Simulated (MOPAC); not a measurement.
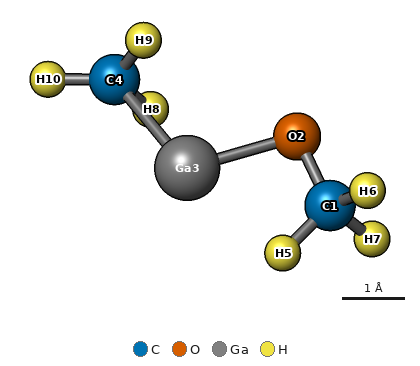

Fig. 1: The structure as given in the input (ball-and-stick view, seen at a tilt; atoms are numbered from 1 in the order of the input). Sticks mark near contacts. Bond lengths as drawn: C–Ga 2.17 Å, C–H 1.08 to 1.14 Å, C–O 1.36 Å and Ga–O 1.86 Å.

# Property calculation of C₂H₆GaO

System: C₂H₆GaO, multiplicity 2, SMILES C[O][Ga][CH3].
Method: MNDO, unrestricted (MOPAC 23.2.5).

The geometry was optimised with MNDO.

The input (job.mop):
```
MNDO 1SCF DOUBLET VECTORS BONDS SUPER AUX(PRECISION=6) THREADS=1
C2H6GaO properties
C[O][Ga][CH3]
C     -0.247693 +1     1.563383 +1    -1.118055 +1
O     -0.615828 +1     0.609462 +1    -0.217640 +1
Ga     1.100913 +1    -0.003110 +1     0.149437 +1
C      0.883308 +1    -1.810388 +1     1.332990 +1
H      0.872401 +1     1.625196 +1    -1.305116 +1
H     -0.557144 +1     2.590300 +1    -0.787512 +1
H     -0.712281 +1     1.386465 +1    -2.124499 +1
H      0.436882 +1    -2.108251 +1     0.381775 +1
H      0.416486 +1    -1.059589 +1     1.974661 +1
H      1.693009 +1    -2.403631 +1     1.733440 +1
```

Run as:
```bash
mopac job.mop
```

Log:
```
MOPAC v23.2.5
MNDO CALCULATION RESULTS

 *  MNDO       - The MNDO Hamiltonian to be used
 *  DOUBLET    - SPIN STATE DEFINED AS A DOUBLET
 *  1SCF       - DO 1 SCF AND THEN STOP
 *  THREADS=1  - MULTI-THREADING NOT USED
 *  AUX        - OUTPUT AUXILIARY INFORMATION
 *  VECTORS    - FINAL EIGENVECTORS TO BE PRINTED
 *  BONDS      - FINAL BOND-ORDER MATRIX TO BE PRINTED
 *  SUPER      - PRINT SUPERDELOCALIZABILITIES
MNDO 1SCF DOUBLET VECTORS BONDS SUPER AUX(PRECISION=6) THREADS=1
 C2H6GaO properties
 C[O][Ga][CH3]
   ATOM   CHEMICAL          X               Y               Z
  NUMBER   SYMBOL      (ANGSTROMS)     (ANGSTROMS)     (ANGSTROMS)

     1       C         -0.24769300  *   1.56338300  *  -1.11805500  *
     2       O         -0.61582800  *   0.60946200  *  -0.21764000  *
     3      Ga          1.10091300  *  -0.00311000  *   0.14943700  *
     4       C          0.88330800  *  -1.81038800  *   1.33299000  *
     5       H          0.87240100  *   1.62519600  *  -1.30511600  *
     6       H         -0.55714400  *   2.59030000  *  -0.78751200  *
     7       H         -0.71228100  *   1.38646500  *  -2.12449900  *
     8       H          0.43688200  *  -2.10825100  *   0.38177500  *
     9       H          0.41648600  *  -1.05958900  *   1.97466100  *
    10       H          1.69300900  *  -2.40363100  *   1.73344000  *

          CARTESIAN COORDINATES

    NO.       ATOM           X           Y           Z

     1         C         -0.2477      1.5634     -1.1181
     2         O         -0.6158      0.6095     -0.2176
     3        Ga          1.1009     -0.0031      0.1494
     4         C          0.8833     -1.8104      1.3330
     5         H          0.8724      1.6252     -1.3051
     6         H         -0.5571      2.5903     -0.7875
     7         H         -0.7123      1.3865     -2.1245
     8         H          0.4369     -2.1083      0.3818
     9         H          0.4165     -1.0596      1.9747
    10         H          1.6930     -2.4036      1.7334

           Empirical Formula: C2 H6 O Ga  =    10 atoms

      MOLECULAR POINT GROUP   :   C1

 DOUBLET STATE CALCULATION

          UHF CALCULATION, NO. OF ALPHA ELECTRONS =   12
                           NO. OF BETA  ELECTRONS =   11

 -------------------------------------------------------------------------------
 MNDO 1SCF DOUBLET VECTORS BONDS SUPER AUX(PRECISION=6) THREADS=1
 C2H6GaO properties
 C[O][Ga][CH3]

     1SCF WAS SPECIFIED, SO BFGS WAS NOT USED
     SCF FIELD WAS ACHIEVED

                              MNDO CALCULATION

          FINAL HEAT OF FORMATION =        -40.51603 KCAL/MOL =    -169.51908 KJ/MOL

          COSMO AREA              =        117.37 SQUARE ANGSTROMS
          COSMO VOLUME            =        102.59 CUBIC ANGSTROMS

          IONIZATION POTENTIAL    =          9.869418 EV
          ALPHA SOMO LUMO (EV)    =         -9.877  1.833
          BETA  SOMO LUMO (EV)    =         -9.869 -0.527
          NO. OF ALPHA ELECTRONS  =         12
          NO. OF BETA  ELECTRONS  =         11
          MOLECULAR WEIGHT        =        115.8038         POINT GROUP:  C1

          MOLECULAR DIMENSIONS (Angstroms)

            Atom       Atom       Distance
            H    10    H     6     6.02974
            H     9    H     7     2.59757
            H     5    H     8     1.93242

          SCF CALCULATIONS        =          1

          WALL-CLOCK TIME         =      0.023 SECONDS
          COMPUTATION TIME        =      0.022 SECONDS

   ATOM   CHEMICAL          X               Y               Z
  NUMBER   SYMBOL      (ANGSTROMS)     (ANGSTROMS)     (ANGSTROMS)

     1       C         -0.24769300  *   1.56338300  *  -1.11805500  *
     2       O         -0.61582800  *   0.60946200  *  -0.21764000  *
     3      Ga          1.10091300  *  -0.00311000  *   0.14943700  *
     4       C          0.88330800  *  -1.81038800  *   1.33299000  *
     5       H          0.87240100  *   1.62519600  *  -1.30511600  *
     6       H         -0.55714400  *   2.59030000  *  -0.78751200  *
     7       H         -0.71228100  *   1.38646500  *  -2.12449900  *
     8       H          0.43688200  *  -2.10825100  *   0.38177500  *
     9       H          0.41648600  *  -1.05958900  *   1.97466100  *
    10       H          1.69300900  *  -2.40363100  *   1.73344000  *

                             CARTESIAN COORDINATES

   1    C       -0.247693000     1.563383000    -1.118055000
   2    O       -0.615828000     0.609462000    -0.217640000
   3   Ga        1.100913000    -0.003110000     0.149437000
   4    C        0.883308000    -1.810388000     1.332990000
   5    H        0.872401000     1.625196000    -1.305116000
   6    H       -0.557144000     2.590300000    -0.787512000
   7    H       -0.712281000     1.386465000    -2.124499000
   8    H        0.436882000    -2.108251000     0.381775000
   9    H        0.416486000    -1.059589000     1.974661000
  10    H        1.693009000    -2.403631000     1.733440000

           Empirical Formula: C2 H6 O Ga  =    10 atoms

      MOLECULAR POINT GROUP   :   C1

          ALPHA EIGENVECTORS

   Root No.       4         5         6         7         8         9        10        11

                 4 A       5 A       6 A       7 A       8 A       9 A      10 A      11 A

               -15.451   -15.423   -15.113   -14.430   -14.416   -11.322   -10.788   -10.183

  S   C    1    0.0114    0.0016   -0.0457   -0.0304    0.0087   -0.0718    0.0674   -0.0314
  Px  C    1   -0.1562   -0.0067    0.4991   -0.2185    0.1074    0.1313    0.0139   -0.2427
  Py  C    1   -0.1337    0.0505    0.0837    0.4832    0.2950   -0.1029    0.0369   -0.0080
  Pz  C    1    0.1471    0.0517   -0.1186   -0.1900    0.5271    0.0813   -0.0116    0.0235
  S   O    2   -0.0509    0.0014    0.0448    0.1983   -0.0552   -0.0085    0.0161   -0.1515
  Px  O    2   -0.0619   -0.0037    0.3089   -0.3805    0.1439   -0.2367    0.1778    0.6589
  Py  O    2    0.2491    0.0591   -0.3404   -0.2250    0.4069    0.1050   -0.0769   -0.0656
  Pz  O    2   -0.2066    0.0598    0.2855    0.4222    0.2623   -0.0730    0.0072    0.0154
  S  Ga    3   -0.0942   -0.0008    0.1033    0.1602   -0.0403    0.6792   -0.4611    0.4575
  Px Ga    3    0.1472    0.0098   -0.1776    0.0146    0.0038    0.2573   -0.1590   -0.2057
  Py Ga    3    0.0372    0.0616    0.1354   -0.0565    0.0721   -0.0850   -0.1324    0.0652
  Pz Ga    3   -0.0373    0.0806   -0.0905    0.0843    0.0426    0.0436    0.0824   -0.0224
  S   C    4    0.0288    0.0021   -0.0049   -0.0469    0.0150   -0.0755    0.0851   -0.0594
  Px  C    4    0.4744    0.0453    0.1833    0.1596   -0.0640    0.3116    0.5230    0.0672
  Py  C    4   -0.3553    0.3392   -0.1917   -0.0631   -0.0276    0.3392    0.5336    0.0338
  Pz  C    4    0.1620    0.5939    0.1080   -0.0152   -0.0807   -0.2161   -0.3442   -0.0257
  S   H    5   -0.1366   -0.0101    0.4155   -0.1694    0.0398    0.1630   -0.0041   -0.4195
  S   H    6   -0.0202    0.0495   -0.1121    0.3538    0.3376   -0.1508    0.0749    0.1175
  S   H    7   -0.0281   -0.0382   -0.1261    0.1349   -0.4672   -0.1574    0.0361    0.1406
  S   H    8   -0.1923   -0.5269   -0.0932   -0.0523    0.0926   -0.0655   -0.0365   -0.0300
  S   H    9   -0.2873    0.4717   -0.1175   -0.1216   -0.0234   -0.0618   -0.0357   -0.0344
  S   H   10    0.5232    0.0579    0.2420    0.1055   -0.0468   -0.0679    0.0153    0.0001

   Root No.      12        13        14        15        16        17        18        19

                12 A      13 A      14 A      15 A      16 A      17 A      18 A      19 A

                -9.877     1.833     2.113     2.942     3.721     3.753     4.125     4.537

  S   C    1    0.0036    0.0103   -0.0778   -0.0379    0.0047    0.0199    0.0198    0.1733
  Px  C    1   -0.0115    0.0050   -0.0431    0.1849    0.0074    0.0364    0.1593    0.6707
  Py  C    1   -0.1580   -0.0302    0.0643   -0.0071   -0.0058   -0.0201   -0.0469   -0.1533
  Pz  C    1   -0.1765   -0.0188   -0.0559   -0.0137    0.0017    0.0165    0.0276    0.0606
  S   O    2    0.0050   -0.0039    0.0522    0.1804   -0.0002    0.0014    0.0337   -0.0464
  Px  O    2    0.0564   -0.0142    0.0216    0.3457    0.0021    0.0181    0.0541   -0.2452
  Py  O    2    0.5524   -0.1202   -0.0479   -0.1007   -0.0064    0.0022   -0.0162    0.0023
  Pz  O    2    0.6136   -0.1407    0.0192    0.0514   -0.0074    0.0057    0.0149    0.0246
  S  Ga    3   -0.0314   -0.0062   -0.0724   -0.0991    0.0003    0.0009   -0.0137    0.0154
  Px Ga    3    0.0116    0.0387    0.3863    0.7547   -0.0048   -0.0296    0.1307   -0.1298
  Py Ga    3    0.0980    0.5741    0.6442   -0.2549    0.0119   -0.1921   -0.2247    0.0929
  Pz Ga    3    0.1278    0.7856   -0.4998    0.1557    0.0916    0.1113    0.1480   -0.0641
  S   C    4    0.0094    0.0011   -0.0214    0.1488   -0.0268   -0.1358   -0.5351    0.0833
  Px  C    4    0.0220    0.0103    0.1627   -0.0690    0.0740    0.5302   -0.1259    0.0158
  Py  C    4    0.0139   -0.0592    0.1095   -0.0568    0.3305   -0.4217    0.1007    0.0023
  Pz  C    4   -0.0452   -0.1035   -0.0569    0.0388    0.6247    0.1526   -0.0761   -0.0007
  S   H    5    0.0138    0.0078   -0.0635   -0.0741    0.0001   -0.0037   -0.0854   -0.6004
  S   H    6   -0.3402    0.0209    0.0389    0.1276    0.0014    0.0042    0.0548    0.1054
  S   H    7    0.3353   -0.0271    0.0366    0.1288   -0.0005    0.0061    0.0578    0.1057
  S   H    8    0.0208    0.0147    0.2365   -0.1392    0.5441    0.2691    0.3308   -0.0519
  S   H    9   -0.0140    0.0124    0.2341   -0.1398   -0.4307    0.4222    0.3410   -0.0526
  S   H   10   -0.0032   -0.0024    0.0038   -0.1478   -0.0634   -0.4424    0.5654   -0.0687

           BETA EIGENVECTORS

   Root No.       4         5         6         7         8         9        10        11

                 4 A       5 A       6 A       7 A       8 A       9 A      10 A      11 A

               -15.273   -15.153   -15.010   -14.407   -14.371   -11.122   -10.135    -9.869

  S   C    1    0.0288    0.0013   -0.0360   -0.0067    0.0309   -0.0929   -0.0360    0.0019
  Px  C    1   -0.3131   -0.0052    0.4223   -0.0068    0.2474    0.1146   -0.2392   -0.0144
  Py  C    1   -0.1728    0.0777    0.0143    0.4833   -0.2817   -0.1038   -0.0103   -0.1571
  Pz  C    1    0.2018    0.0672   -0.0411    0.3744    0.4081    0.0728    0.0260   -0.1762
  S   O    2   -0.0758    0.0044    0.0150    0.0440   -0.1981   -0.0062   -0.1530    0.0037
  Px  O    2   -0.1453   -0.0054    0.2803   -0.0505    0.3979   -0.3186    0.6435    0.0551
  Py  O    2    0.3769    0.0680   -0.2112    0.2507    0.3786    0.1261   -0.0630    0.5533
  Pz  O    2   -0.3104    0.0865    0.1781    0.4246   -0.2426   -0.0666    0.0121    0.6141
  S  Ga    3   -0.1330    0.0029    0.0530    0.0378   -0.1475    0.8001    0.4918   -0.0239
  Px Ga    3    0.2022    0.0066   -0.1136    0.0102   -0.0165    0.3123   -0.1979    0.0120
  Py Ga    3   -0.0065    0.0629    0.1402    0.0356    0.0728   -0.0286    0.0750    0.1083
  Pz Ga    3   -0.0044    0.0885   -0.0968    0.0716   -0.0473    0.0090   -0.0290    0.1223
  S   C    4    0.0311    0.0008    0.0079   -0.0089    0.0486   -0.1055   -0.0660    0.0068
  Px  C    4    0.3368    0.0265    0.3328    0.0167   -0.1640    0.0094    0.0101   -0.0083
  Py  C    4   -0.2457    0.3304   -0.2645   -0.0763    0.0982    0.0233   -0.0253   -0.0174
  Pz  C    4    0.1275    0.5521    0.1499   -0.0970   -0.0594   -0.0126    0.0127   -0.0244
  S   H    5   -0.2689   -0.0106    0.3496   -0.0435    0.1735    0.1585   -0.4157    0.0104
  S   H    6    0.0114    0.0734   -0.1218    0.4609   -0.1520   -0.1683    0.1124   -0.3399
  S   H    7    0.0023   -0.0539   -0.1417   -0.3481   -0.3364   -0.1574    0.1341    0.3357
  S   H    8   -0.1595   -0.5394   -0.1728    0.0848    0.1129   -0.0534   -0.0351    0.0283
  S   H    9   -0.2116    0.4997   -0.2104   -0.1105    0.1223   -0.0501   -0.0400   -0.0123
  S   H   10    0.4160    0.0405    0.4290    0.0124   -0.1615   -0.0784   -0.0056   -0.0022

   Root No.      12        13        14        15        16        17        18        19

                12 A      13 A      14 A      15 A      16 A      17 A      18 A      19 A

                -0.527     1.816     2.511     3.191     4.123     4.173     4.525     4.865

  S   C    1    0.0388    0.0132   -0.0788   -0.0075    0.0028    0.0237    0.1712   -0.0035
  Px  C    1    0.0512    0.0076    0.0397    0.2008    0.0044    0.0340    0.6811    0.0626
  Py  C    1   -0.0304   -0.0327    0.0500   -0.0333   -0.0026   -0.0193   -0.1603    0.4947
  Pz  C    1    0.0245   -0.0168   -0.0524    0.0106    0.0011    0.0152    0.0659    0.5536
  S   O    2    0.0112   -0.0048    0.1231    0.1444   -0.0006   -0.0064   -0.0391    0.0001
  Px  O    2    0.1035   -0.0128    0.1851    0.2950   -0.0005   -0.0009   -0.2285   -0.0131
  Py  O    2    0.0061   -0.1195   -0.0890   -0.0722   -0.0030    0.0041    0.0000   -0.1084
  Pz  O    2    0.0119   -0.1420    0.0371    0.0424   -0.0039    0.0035    0.0263   -0.1214
  S  Ga    3   -0.0127   -0.0038   -0.0925   -0.0794    0.0003    0.0021    0.0158    0.0002
  Px Ga    3   -0.0502    0.0283    0.6569    0.5429   -0.0054   -0.0625   -0.1030    0.0005
  Py Ga    3   -0.3988    0.5468    0.4197   -0.4496    0.0108   -0.1571    0.0311    0.0059
  Pz Ga    3    0.2621    0.8078   -0.3141    0.2937    0.0509    0.0989   -0.0229    0.0164
  S   C    4    0.0294    0.0014    0.0022    0.1185   -0.0074   -0.0553   -0.0991   -0.0127
  Px  C    4    0.5360    0.0100    0.2769   -0.2724    0.0341    0.5491   -0.0062   -0.0016
  Py  C    4    0.5529   -0.0440    0.2063   -0.2217    0.3766   -0.4479    0.0377   -0.0001
  Pz  C    4   -0.3581   -0.0833   -0.1253    0.1409    0.6461    0.2313   -0.0265   -0.0019
  S   H    5    0.0302    0.0104   -0.0794   -0.0608   -0.0008   -0.0095   -0.5948    0.0048
  S   H    6   -0.0021    0.0201    0.0850    0.1095    0.0001   -0.0008    0.1140   -0.4543
  S   H    7    0.0036   -0.0281    0.0829    0.1130   -0.0002    0.0004    0.1143    0.4594
  S   H    8   -0.1212    0.0281    0.1685   -0.1738    0.4885    0.2368    0.0617    0.0082
  S   H    9   -0.1218   -0.0187    0.1681   -0.1718   -0.4434    0.3108    0.0636    0.0080
  S   H   10   -0.0189   -0.0025   -0.0368   -0.0936   -0.0369   -0.4977    0.1009    0.0103

           SUPERDELOCALIZABILITIES

 Mulliken electronegativity:       10.030172
 Parr & Pople absolute hardness:    0.152711
 Schuurmann MO shift alpha:       -10.030172

 Ehomo:                           -10.182883
 Elumo:                            -9.877462

  a   n        Dn(r)        De(r)   q(r) - Z(r)

  C   1    -1.010766    -1.389443    -3.644218
  O   2    -9.066107    -6.801316    -5.152507
 Ga   3    -0.781171    -4.953659    -2.659239
  C   4    -0.243108    -2.768493    -5.154433

 Total:   -11.101151   -15.912912

  a   n        piS(r)

  C   1    -0.185215
  O   2    -0.368021
 Ga   3    -0.081063
  C   4    -0.193777

 Total:    -0.828076

  a   n       homo-1         homo         lumo       lumo+1

  C   1     0.623495     6.050368     5.623237     0.139728
  O   2     3.785240    46.169293    68.492109     3.444542
 Ga   3    26.219811    25.636069     2.706726    94.823303
  C   4    68.394019     0.984750     0.280384     1.431307

              NET ATOMIC CHARGES AND DIPOLE CONTRIBUTIONS

  ATOM NO.   TYPE          CHARGE      No. of ELECS.   s-Pop       p-Pop
    1          C           0.245202        3.7548     1.20369     2.55110
    2          O          -0.510645        6.5106     1.85546     4.65519
    3         Ga           0.313626        2.6864     1.96678     0.71959
    4          C          -0.057651        4.0577     1.27594     2.78171
    5          H          -0.083422        1.0834     1.08342
    6          H          -0.041388        1.0414     1.04139
    7          H          -0.042691        1.0427     1.04269
    8          H           0.067366        0.9326     0.93263
    9          H           0.069869        0.9301     0.93013
   10          H           0.039733        0.9603     0.96027
 DIPOLE           X         Y         Z       TOTAL
 POINT-CHG.     3.144    -2.104     1.305     4.002
 HYBRID        -0.368     0.035    -0.127     0.391
 SUM            2.776    -2.069     1.179     3.658

          ATOMIC ORBITAL ELECTRON POPULATIONS

     Atom    s        px        py        pz
    1  C   1.20369   0.82930   0.86008   0.86173
    2  O   1.85546   1.58414   1.50592   1.56513
    3 Ga   1.96678   0.44265   0.16421   0.11272
    4  C   1.27594   0.91843   0.94061   0.92267
    5  H   1.08342
    6  H   1.04139
    7  H   1.04269
    8  H   0.93263
    9  H   0.93013
   10  H   0.96027

                    (SZ)    =    0.500000
                    (S**2)  =    0.759095

          ATOMIC ORBITAL SPIN POPULATIONS

    Atom   Total    s     px     py     pz
         Atomic
    1  C  0.0019  0.001  0.001  0.000 -0.000
    2  O  0.0117  0.000  0.011  0.000  0.001
    3 Ga  0.0270 -0.000 -0.004  0.021  0.010
    4  C  1.1024  0.054  0.413  0.428  0.208
    5  H -0.0003 -0.000
    6  H -0.0001 -0.000
    7  H -0.0000 -0.000
    8  H -0.0450 -0.045
    9  H -0.0449 -0.045
   10  H -0.0526 -0.053

          BONDING CONTRIBUTION OF EACH ALPHA M.O.

  0.5156  0.8143  0.6505  1.0417  1.0798  0.9534  0.8039  0.8199  0.2511  0.1496
  0.5301  0.4175 -0.1652 -0.3546 -0.7216 -0.9173 -0.9036 -0.9773 -0.9738 -0.9780
 -1.0659 -0.9702

          BONDING CONTRIBUTION OF EACH BETA  M.O.

  0.5181  0.8622  0.6516  0.9860  1.0714  1.0040  0.8256  0.8186  0.2511  0.5267
  0.4198 -0.0878 -0.1617 -0.3358 -0.5577 -0.9094 -0.8924 -0.9737 -0.9779 -1.0033
 -1.0650 -0.9703

            (VALENCIES)   BOND ORDERS

     1  C     (3.883)     2  O 1.050     6  H 0.938     7  H 0.938     5  H 0.902     3 Ga 0.052

     2  O     (1.969)     1  C 1.050     3 Ga 0.824     5  H 0.038     6  H 0.025     7  H 0.025

     3 Ga     (1.146)     2  O 0.824     4  C 0.131     1  C 0.052     9  H 0.029     8  H 0.029     5  H 0.026

     4  C     (3.906)    10  H 0.966     8  H 0.924     9  H 0.923     3 Ga 0.131

     5  H     (0.993)     1  C 0.902     2  O 0.038     3 Ga 0.026     7  H 0.013     6  H 0.013

     6  H     (0.998)     1  C 0.938     2  O 0.025     7  H 0.014     5  H 0.013

     7  H     (0.998)     1  C 0.938     2  O 0.025     6  H 0.014     5  H 0.013

     8  H     (0.995)     4  C 0.924     3 Ga 0.029     9  H 0.021    10  H 0.014

     9  H     (0.995)     4  C 0.923     3 Ga 0.029     8  H 0.021    10  H 0.014

    10  H     (0.998)     4  C 0.966     9  H 0.014     8  H 0.014

 *                    *
 * JOB ENDED NORMALLY *
 *                    *

 TOTAL JOB TIME:             0.04 SECONDS

 == MOPAC DONE ==
```

Results in brief:

| quantity | value |
| --- | --- |
| outcome | converged |
| heat of formation | −40.52 kcal/mol |
| basis functions | 22 |
| ⟨S²⟩ | 0.759 |
| dipole moment | 3.66 D |
| hardware | 1 thread of Intel Xeon (Sapphire Rapids), 192 GiB of memory available, shared host |
| peak memory | 0.071 GiB |

Remarks:

MOPAC's energies along a path are heats of formation.
